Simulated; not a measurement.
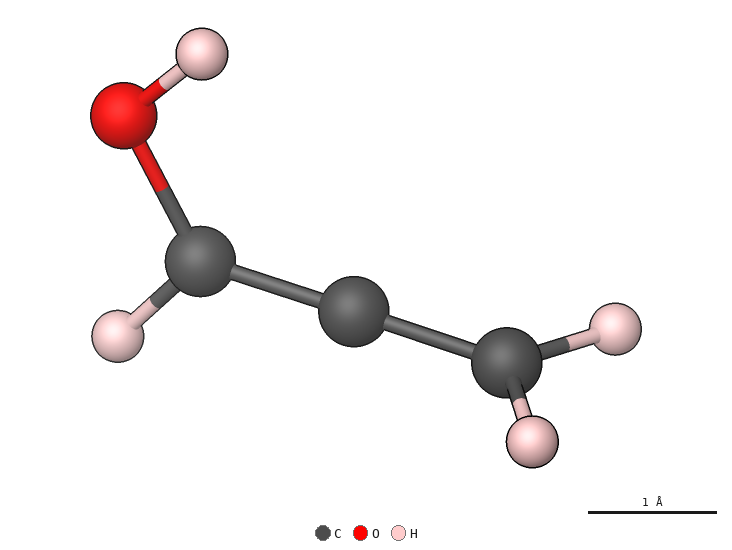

The structure as it stands in the input.

Input file:

```yaml
crystal:
  periodic: [false, false, false]
  atoms:
    - {symbol: C, position_ang: [-0.601070, 1.381243, -0.326277]}
    - {symbol: C, position_ang: [0.097878, 0.306831, -0.098758]}
    - {symbol: C, position_ang: [0.807872, -0.764156, 0.126833]}
    - {symbol: O, position_ang: [0.335477, -1.987737, 0.496456]}
    - {symbol: H, position_ang: [-0.983916, 1.614029, -1.317223]}
    - {symbol: H, position_ang: [-0.828564, 2.092390, 0.464460]}
    - {symbol: H, position_ang: [1.887887, -0.760184, 0.031544]}
    - {symbol: H, position_ang: [-0.623363, -1.939414, 0.567067]}
basis:
  gaussian: {orbitals: "6-31G*"}
hamiltonian: {xc: {name: r2SCAN}}
md: {timestep: 0.5 fs, n_steps: 50, ensemble: nve, temperature: 1500, initial_velocities: maxwell_boltzmann, seed: 315}
```

It was started with:

```sh
dft run in.yaml --threads 2 --pin off --events-out ev --progress --plain --max-ram 4352MiB
```

Result (its end):

```
mean field -5217.11104574 eV, -191.7252946461 hartree, gradient 2.1e-5 eV, S^2 0.000000; 1 other end points of the search recorded, 0 dependent functions left out
the calculation of the forces begins
reference -5217.11105124 eV, -191.7252948482 hartree; 15, 15 occupied and 53, 53 virtual orbitals, 804 factors
md step    50: t =    25.00 fs  T =   672.7 K  F+E_penalty+E_count = -5217.11104574 eV  E_kin = 0.521712 eV  conserved = -5216.58933352 eV  (29 SCF iters)
Total energy: -5217.11105124 eV, -191.7252948482 hartree
Atom 0 at    -0.660484     1.395995    -0.317043 Å, force     2.771356    -4.699099    -3.559813 eV/Å
Atom 1 at     0.134374     0.305445    -0.155803 Å, force    -0.729764     0.935478    -0.342930 eV/Å
Atom 2 at     0.878762    -0.768693     0.143744 Å, force    -1.194845     0.402808    -0.493425 eV/Å
Atom 3 at     0.297007    -2.008851     0.521206 Å, force     3.553522     0.864534    -0.484492 eV/Å
Atom 4 at    -1.034982     1.863640    -1.224734 Å, force     0.050196    -0.731749    -0.574916 eV/Å
Atom 5 at    -0.839283     1.960219     0.453605 Å, force    -1.023814     3.284860     4.930767 eV/Å
Atom 6 at     1.973689    -0.766966    -0.016598 Å, force    -0.691090    -0.330510     0.442955 eV/Å
Atom 7 at    -0.608396    -1.820161     0.508934 Å, force    -2.735561     0.273677     0.081854 eV/Å
Dipole moment:    -0.176774     0.227705    -0.040760 e Å
```

Self-consistency was reached.

Cost: the run behind this (8 atoms in its input) took 77 s of wall time on 2 threads of Arm Neoverse V1. The host was shared, so the time is rough. The program was a development build.
